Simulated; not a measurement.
# SiTe₂ seen along its three axes

SiTe₂ in the tetragonal space group P4₂/nmc, a = 3.927 Å and c = 11.755 Å. Cell and atoms were relaxed with PBEsol.

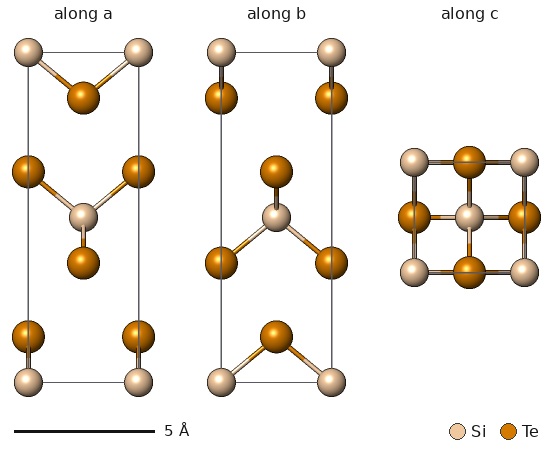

Down c the outline of the cell is a square, 3.93 Å on a side. The other two views show the cell's height c = 11.76 Å.

Atoms that lie behind one another merge in such a view: the 17 balls drawn show at 11 places down a, 11 places down b and 9 places down c.

The structure was constructed for the calculation and doesn't come from an experiment.

Run time: 33 s on 4 threads of Arm Neoverse V2, shared host (cell relaxation, PBEsol, SiTe2, 6 atoms, k-mesh 8×8×4, cutoff 420 eV).
